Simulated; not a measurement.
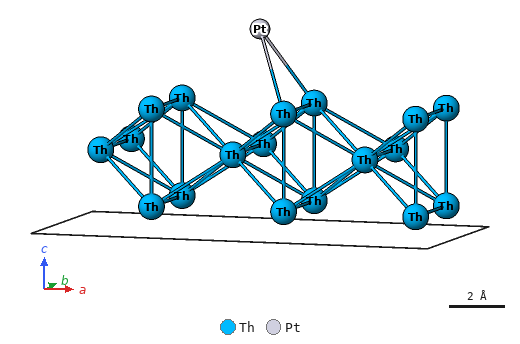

Starting structure of a slab of composition Th₁₈Pt. The picture is a ball-and-stick view of the cell of the calculation, outlined in the plane, without the vacuum (origin shifted), seen slightly off an axis.

It is Pt on Th(110), set down by a guess. The run was meant to prepare an end point of a later path (adatom hop) calculation, from a guessed geometry; whether the relaxed structure still is that end point isn't judged here. 6 atoms are held fixed.

The calculation used DFT PBEsol, scalar-relativistic, plane waves, PAW.

Input file:
```yaml
crystal:
  lattice:
    - [15.24, 0.0, 0.0]
    - [0.0, 7.184205, 0.0]
    - [0.0, 0.0, 14.592102]
  atoms:
    - { symbol: Th, position: [0.0, 0.0, 0.0685302] }
    - { symbol: Th, position: [0.3333333, 0.0, 0.0685302] }
    - { symbol: Th, position: [0.6666667, 0.0, 0.0685302] }
    - { symbol: Th, position: [0.0, 0.5, 0.0685302] }
    - { symbol: Th, position: [0.3333333, 0.5, 0.0685302] }
    - { symbol: Th, position: [0.6666667, 0.5, 0.0685302] }
    - { symbol: Th, position: [0.1666667, 0.25, 0.191614] }
    - { symbol: Th, position: [0.5, 0.25, 0.191614] }
    - { symbol: Th, position: [0.8333333, 0.25, 0.191614] }
    - { symbol: Th, position: [0.1666667, 0.75, 0.191614] }
    - { symbol: Th, position: [0.5, 0.75, 0.191614] }
    - { symbol: Th, position: [0.8333333, 0.75, 0.191614] }
    - { symbol: Th, position: [0.0, 0.0, 0.3146978] }
    - { symbol: Th, position: [0.3333333, 0.0, 0.3146978] }
    - { symbol: Th, position: [0.6666667, 0.0, 0.3146978] }
    - { symbol: Th, position: [0.0, 0.5, 0.3146978] }
    - { symbol: Th, position: [0.3333333, 0.5, 0.3146978] }
    - { symbol: Th, position: [0.6666667, 0.5, 0.3146978] }
    - { symbol: Pt, position: [0.2240059, 0.8218368, 0.5072677] }
basis:
  ecutwfc: 420.0
kpoints:
  mp_grid: { grid: [1, 3, 1] }
hamiltonian:
  xc: pbesol
scf:
  occupations: { method: fermi_dirac, width: 0.15 }
  lower_state_search: "off"
relax:
  f_tol: 0.03
  max_steps: 60
  adjacent_minimum: "off"
  constraints: [{ sites: [0, 1, 2, 3, 4, 5] }]
```

Command:
```bash
dft run input.yaml --threads 4 --pin off --max-ram 10240MiB --backend cpu --events-out ev --progress --plain --runs-dir out
```

Question: Predict the outcome.

Answer: After 18 accepted moves (19 points after the start) the energy has fallen by 5.614 eV per cell of the calculation. Largest force component left free by the constraints: 2.5 eV/Å at the start, 0.01 eV/Å at the end. 1 step only repeated the SCF at the same geometry. Pt19 moves most: 2.68 Å at 22° to the normal (−c side). Largest moves by element: Pt 2.68 Å, Th 0.66 Å. The cell stays as it was. Some distances before and after: Th16–Pt19 4.990 → 2.919 Å, Th10–Pt19 4.717 → 2.791 Å, Th13–Pt19 4.603 → 2.919 Å, Th17–Pt19 4.002 → 2.919 Å. New near contacts form, among them: Th10–Pt19 (4.72 → 2.79 Å), Th13–Pt19 (4.60 → 2.92 Å), Th16–Pt19 (4.99 → 2.92 Å). Among the angles between lasting bonds that change: Th14–Pt19–Th17 56.7° → 73.1°.

The structure at the end:

```
CELL_PARAMETERS angstrom
15.24000 0.00000 0.00000
0.00000 7.18421 0.00000
0.00000 0.00000 14.59210
ATOMIC_POSITIONS crystal
Th 0.00000 0.00000 0.06853
Th 0.33333 0.00000 0.06853
Th 0.66667 0.00000 0.06853
Th 0.00000 0.50000 0.06853
Th 0.33333 0.50000 0.06853
Th 0.66667 0.50000 0.06853
Th 0.16665 0.25045 0.16768
Th 0.49807 0.25051 0.18667
Th 0.83526 0.25085 0.18671
Th 0.16668 0.75052 0.14613
Th 0.49741 0.75050 0.18586
Th 0.83594 0.75076 0.18579
Th 0.01716 0.99346 0.29880
Th 0.31616 0.99344 0.29884
Th 0.66668 0.99759 0.29605
Th 0.01740 0.50965 0.29874
Th 0.31591 0.50962 0.29878
Th 0.66665 0.50449 0.29605
Pt 0.16666 0.75189 0.33737
```

After the run, drawn alike:

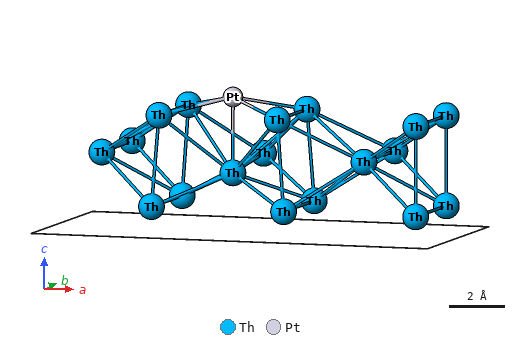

Limits of the set-up: the periodic images lie only 7.2 Å apart, so the values are limited by the cell's size.

Timing: the PBEsol relaxation behind this (19 atoms in its input) needed 6.1 min of wall time on 4 threads of Intel Xeon Platinum 8259CL (Skylake/Cascade Lake), with a peak memory of 2.8 GiB. The host was shared, so the time is rough. The program was a development build.
